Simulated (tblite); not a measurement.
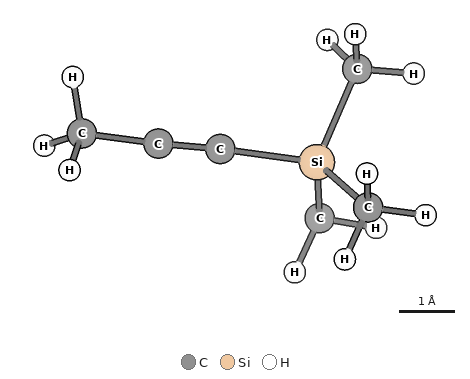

The structure as given in the input (ball-and-stick view, seen at a tilt). Bond lengths as drawn: C–C 1.19 to 1.48 Å, C–H 1.07 to 1.12 Å and C–Si 1.86 to 1.90 Å.

Geometry relaxation, with input and output: C₆H₁₁Si (charge +1) (part 1 of 2)

C₆H₁₁Si, charge +1, computed with GFN2-xTB geometry optimisation, gas phase (tblite 0.8.0).

## The input
```
{"job": {"kind": "relax", "xc": "GFN2-xTB", "basis": "xTB"}, "charge": 1, "multiplicity": 1}
C      3.694400    -0.022400    -0.159700
C      2.216700    -0.008500    -0.116600
C      1.026000    -0.024700    -0.039700
Si    -0.833900     0.015700     0.014100
C     -1.510300    -0.947900    -1.431600
C     -1.386600    -0.817600     1.629000
C     -1.415300     1.792500    -0.025800
H      4.069300     0.951900    -0.535200
H      4.057600    -0.822000    -0.817100
H      4.107900    -0.177500     0.848500
H     -2.615800    -0.944000    -1.445300
H     -1.174400    -0.498000    -2.386700
H     -1.035900    -1.855800     1.702900
H     -2.467000    -0.821300     1.710300
H     -0.976200    -0.262900     2.509400
H     -1.081400     2.286700    -0.914500
H     -1.020800     2.359600     0.846000
H     -2.519400     1.825800     0.012500
```

The first line tells a small driver script what to run in tblite; the rest is the geometry in Å.

Run as:
```bash
OMP_NUM_THREADS=1 python <driver script> task.json out
```

## Log
```
step      E/eV     max force
  0    -531.82652    4.069
  1    -531.92190    6.742
  2    -532.28067    1.806
  3    -532.41962    1.632
  4    -532.54075    1.514
  5    -532.58933    0.667
  6    -532.61538    0.550
  7    -532.63264    0.377
  8    -532.63662    0.153
  9    -532.63985    0.151
 10    -532.64298    0.249
 11    -532.64730    0.285
 12    -532.65230    0.253
 13    -532.65966    0.230
 14    -532.67289    0.483
 15    -532.70101    0.838
 16    -532.74134    1.035
 17    -532.80386    1.415
 18    -532.91634    2.368
 19    -532.97888    2.766
 20    -533.24874    4.225
 21    -533.57851    2.597
 22    -534.12902    2.951
 23    -534.16005    7.161
 24    -534.75296    3.324
 25    -535.00939    1.278
 26    -535.20651    0.832
 27    -535.36497    1.254
 28    -535.43772    0.830
 29    -535.51553    0.587
 30    -535.53998    0.619
 31    -535.58491    0.534
 32    -535.61258    0.421
 33    -535.63814    0.414
 34    -535.65994    0.600
 35    -535.68848    0.714
 36    -535.71464    0.482
 37    -535.73162    0.350
 38    -535.74400    0.319
 39    -535.75814    0.428
 40    -535.77371    0.471
 41    -535.78907    0.334
 42    -535.80125    0.252
 43    -535.80916    0.208
 44    -535.81404    0.180
 45    -535.81808    0.152
 46    -535.82203    0.153
 47    -535.82560    0.145
 48    -535.82813    0.105
 49    -535.82992    0.107
 50    -535.83193    0.110
 51    -535.83469    0.127
 52    -535.83764    0.133
 53    -535.83977    0.105
 54    -535.84111    0.092
 55    -535.84254    0.092
 56    -535.84510    0.142
 57    -535.84923    0.176
 58    -535.85417    0.200
 59    -535.85855    0.169
 60    -535.86300    0.152
 61    -535.86812    0.172
 62    -535.87300    0.172
 63    -535.87632    0.125
 64    -535.87800    0.079
 65    -535.87928    0.090
 66    -535.88122    0.135
 67    -535.88431    0.168
 68    -535.88782    0.125
 69    -535.89013    0.100
 70    -535.89139    0.133
 71    -535.89341    0.147
 72    -535.89624    0.137
 73    -535.89943    0.116
 74    -535.90230    0.131
 75    -535.90489    0.135
 76    -535.90791    0.125
 77    -535.91216    0.143
 78    -535.91577    0.178
 79    -535.91888    0.188
 80    -535.92161    0.106
 81    -535.92317    0.088
 82    -535.92474    0.096
 83    -535.92806    0.113
 84    -535.93286    0.138
 85    -535.93819    0.150
 86    -535.94277    0.178
 87    -535.94654    0.141
 88    -535.95052    0.258
 89    -535.95715    0.139
 90    -535.96750    0.159
 91    -535.96991    0.122
 92    -535.97277    0.175
 93    -535.97597    0.247
 94    -535.97933    0.238
 95    -535.98248    0.094
 96    -535.98333    0.054
 97    -535.98373    0.053
 98    -535.98391    0.035
 99    -535.98407    0.035
100    -535.98422    0.033
101    -535.98428    0.022
102    -535.98436    0.021
103    -535.98443    0.025
104    -535.98455    0.041
105    -535.98469    0.041
106    -535.98480    0.026
107    -535.98490    0.029
108    -535.98499    0.033
109    -535.98511    0.035
110    -535.98533    0.038
111    -535.98555    0.036
112    -535.98585    0.035
113    -535.98618    0.043
114    -535.98655    0.038
115    -535.98689    0.043
116    -535.98716    0.037
117    -535.98736    0.036
118    -535.98749    0.027
119    -535.98760    0.025
120    -535.98768    0.021
121    -535.98776    0.024
122    -535.98784    0.024
123    -535.98792    0.018
124    -535.98799    0.016
125    -535.98803    0.013
126    -535.98805    0.012
127    -535.98807    0.009
```

## Trajectory as extended XYZ (Å, eV, eV/Å), 12 of the 128 frames kept, from step=0 to step=127
```
18
Properties=species:S:1:pos:R:3:forces:R:3 step=0 energy=-531.82652
C     3.6944   -0.0224   -0.1597   -1.0490   0.3160   0.0310
C     2.2167   -0.0085   -0.1166    4.0680  -0.0600  -0.0680
C     1.0260   -0.0247   -0.0397   -2.6370   0.1320  -0.0420
Si   -0.8339    0.0157    0.0141    1.7340  -1.8410   1.1420
C    -1.5103   -0.9479   -1.4316   -1.1580   2.4670  -0.9390
C    -1.3866   -0.8176    1.6290    0.4440   0.1840   0.8910
C    -1.4153    1.7925   -0.0258   -1.1900   1.3410   0.5060
H     4.0693    0.9519   -0.5352   -0.2750  -0.5110   0.1480
H     4.0576   -0.8220   -0.8171   -0.2100   0.2130   0.1220
H     4.1079   -0.1775    0.8485   -0.2680   0.0390  -0.2860
H    -2.6158   -0.9440   -1.4453    0.5470  -0.7230  -0.0640
H    -1.1744   -0.4980   -2.3867    0.0590  -1.1150   0.2310
H    -1.0359   -1.8558    1.7029   -0.0710   0.4300  -0.0800
H    -2.4670   -0.8213    1.7103   -0.1050   0.0070   0.0500
H    -0.9762   -0.2629    2.5094   -0.3720  -0.5150  -0.6810
H    -1.0814    2.2867   -0.9145    0.1120   0.2240  -0.4490
H    -1.0208    2.3596    0.8460   -0.1800  -0.6640  -0.4950
H    -2.5194    1.8258    0.0125    0.5510   0.0770  -0.0180
18
Properties=species:S:1:pos:R:3:forces:R:3 step=12 energy=-532.65230
C     3.7089   -0.0161   -0.1587    0.0580   0.0180  -0.0070
C     2.2830    0.0025   -0.1188    0.2000  -0.0070   0.0250
C     1.0730    0.0039   -0.0757   -0.0830   0.0280   0.0010
Si   -0.7425   -0.0419    0.0845    0.0980  -0.2290  -0.0470
C    -1.6053   -0.6317   -1.4470   -0.0190  -0.0040  -0.0140
C    -1.3925   -0.8269    1.6800   -0.0410  -0.0310   0.1000
C    -1.4573    1.7900   -0.0579   -0.0090  -0.1140  -0.0480
H     4.0794    0.9377   -0.5303    0.0160   0.0590  -0.0510
H     4.0606   -0.8130   -0.8103   -0.0120  -0.0380  -0.0640
H     4.1195   -0.1755    0.8365   -0.0410  -0.0120   0.0820
H    -2.6347   -0.9699   -1.4608    0.0130   0.1540   0.0220
H    -1.1542   -0.5943   -2.4317   -0.0290   0.0760   0.0850
H    -1.0607   -1.8556    1.7546    0.0540  -0.0900  -0.0360
H    -2.4739   -0.8229    1.7353   -0.1590   0.0340  -0.0420
H    -1.0128   -0.3004    2.5475    0.0560   0.0860   0.0820
H    -1.0991    2.2706   -0.9544    0.0100   0.0380  -0.0790
H    -1.0212    2.2569    0.8179   -0.0440   0.0430  -0.0160
H    -2.5351    1.8159   -0.0101   -0.0670  -0.0110   0.0060
18
Properties=species:S:1:pos:R:3:forces:R:3 step=23 energy=-534.16005
C     3.9253    0.0405   -0.1855   -0.6550   0.2080  -0.2430
C     2.4863    0.0571   -0.1345    2.5430   0.0580  -0.1570
C     1.2978   -0.0282   -0.0840   -3.9610  -0.9170   0.6820
Si   -0.5008   -0.5278    0.2698    0.9080   0.1060  -0.5710
C    -1.6390    0.0942   -1.1165   -1.1950  -6.5320  -2.6810
C    -1.4441   -0.9289    1.8572    0.6450  -0.4070  -0.1050
C    -1.6824    1.3636   -0.5909   -0.3790   6.1090   2.2170
H     4.3509    0.9670   -0.5889   -0.1540  -0.1680   0.2920
H     4.2005   -0.7720   -0.8586    0.1930  -0.0510   0.1520
H     4.2376   -0.1516    0.8408    0.3660   0.0610  -0.1690
H    -2.7501   -0.1678   -1.3294    1.6810  -0.7640   0.8230
H    -1.2462   -0.1432   -2.1310    0.3490   0.8770   0.5230
H    -1.2717   -1.9753    2.0925   -0.0920  -0.1840   0.1330
H    -2.5022   -0.7793    1.7562   -0.5930   0.0080  -0.3240
H    -1.1633   -0.3726    2.7347    0.4160   0.3100   0.2530
H    -1.2993    2.1164   -1.2270   -0.0020   1.0720  -1.0570
H    -1.2006    1.6524    0.3341    1.1350  -0.4520   0.6260
H    -2.6637    1.5850   -0.2385   -1.2040   0.6660  -0.3950
18
Properties=species:S:1:pos:R:3:forces:R:3 step=35 energy=-535.68848
C     3.8626    0.0284   -0.1841    0.2170  -0.0400   0.0120
C     2.4574   -0.0976   -0.0793   -0.2560  -0.1550   0.0910
C     1.2682   -0.3072    0.0581    0.3230  -0.0790  -0.0060
Si   -0.4921   -0.6419    0.2378   -0.3680   0.0630  -0.0760
C    -1.5942    0.1006   -1.0971   -0.0230  -0.1220  -0.0460
C    -1.3927   -1.0316    1.8409   -0.0800  -0.0530   0.1800
C    -1.7567    1.5511   -0.6106   -0.0220   0.7010   0.1330
H     4.1694    0.9981   -0.5705   -0.0630   0.0290  -0.0280
H     4.2199   -0.7562   -0.8509    0.1210   0.0270  -0.0580
H     4.2998   -0.1213    0.8026    0.1010   0.0360   0.0230
H    -2.5580   -0.4155   -1.1540    0.0190   0.1480  -0.0280
H    -1.1878    0.1080   -2.1149    0.0280  -0.1400   0.2470
H    -1.2947   -2.0515    2.2159    0.0600   0.0370  -0.1740
H    -2.4608   -0.8243    1.7159    0.0620  -0.0790   0.0160
H    -1.0344   -0.3807    2.6394    0.0380  -0.0010   0.0040
H    -1.4295    2.2582   -1.3654    0.0590  -0.0500  -0.1540
H    -1.1670    1.7821    0.2798   -0.0170  -0.0410  -0.0800
H    -2.7746    1.8307   -0.3630   -0.1980  -0.2810  -0.0580
18
Properties=species:S:1:pos:R:3:forces:R:3 step=46 energy=-535.82203
C     3.8807   -0.0117   -0.1700    0.0320  -0.0170  -0.0070
C     2.4965   -0.2970   -0.0081    0.0100   0.0250  -0.0170
C     1.3100   -0.5287    0.1176   -0.1090   0.0500  -0.0140
Si   -0.4969   -0.6161    0.2681   -0.0510  -0.0180   0.1340
C    -1.5835    0.1877   -1.0449    0.1510   0.0190   0.0160
C    -1.3744   -1.0762    1.8665    0.0230   0.0190   0.0430
C    -1.8255    1.6730   -0.6783   -0.0400   0.0050  -0.0440
H     4.0032    0.9957   -0.5645   -0.0190   0.0600  -0.0290
H     4.3307   -0.7131   -0.8688    0.0110  -0.0850  -0.0720
H     4.4092   -0.0814    0.7776   -0.0170  -0.0300   0.1110
H    -2.5417   -0.3280   -1.1267   -0.0350  -0.0210  -0.0270
H    -1.1128    0.1165   -2.0261   -0.0150   0.0530  -0.0740
H    -1.2315   -2.1084    2.1811    0.0640   0.0010  -0.0620
H    -2.4502   -0.9021    1.7858    0.0360  -0.0170  -0.0080
H    -0.9983   -0.4430    2.6699   -0.0240  -0.0430   0.0840
H    -1.5434    2.3225   -1.4993    0.0180  -0.0130  -0.0650
H    -1.2612    1.9939    0.1932    0.0090   0.0130  -0.0030
H    -2.8760    1.8460   -0.4726   -0.0430  -0.0010   0.0320
18
Properties=species:S:1:pos:R:3:forces:R:3 step=58 energy=-535.85417
C     3.8749   -0.0464   -0.1742   -0.0630  -0.0100   0.0060
C     2.4822   -0.3001   -0.0185   -0.0360   0.0960   0.0130
C     1.2865   -0.4532    0.1357   -0.1000  -0.0210   0.0100
Si   -0.5183   -0.5382    0.3310    0.0500   0.0400   0.1890
C    -1.5618    0.2309   -1.0378    0.0780   0.0440   0.0380
C    -1.3429   -1.1025    1.9287    0.0110  -0.0320  -0.0230
C    -1.8646    1.7213   -0.7378   -0.0030  -0.1370  -0.0570
H     4.0120    0.9617   -0.5654    0.0280   0.0210   0.0020
H     4.3239   -0.7523   -0.8693   -0.0080  -0.0750  -0.0360
H     4.3726   -0.1302    0.7896    0.0590  -0.0060   0.0440
H    -2.4975   -0.3182   -1.1670   -0.0210   0.0390  -0.0240
H    -1.0347    0.1630   -1.9903    0.0350  -0.0400  -0.0680
H    -1.1316   -2.1495    2.1305    0.0170  -0.1200  -0.0110
H    -2.4271   -0.9927    1.8716   -0.0200   0.0100  -0.0230
H    -1.0071   -0.5537    2.8088    0.0680   0.0800  -0.1070
H    -1.6359    2.3311   -1.6025   -0.0040   0.0310  -0.1190
H    -1.2765    2.1124    0.0885   -0.0910   0.0060   0.0230
H    -2.9192    1.8461   -0.5210   -0.0020   0.0750   0.1440
```

The GFN2-xTB geometry optimisation behind this (18 atoms in its input) took 1.7 s of wall time on one thread of Intel Xeon Platinum 8259CL. The host was shared with other jobs, which can slow a run.
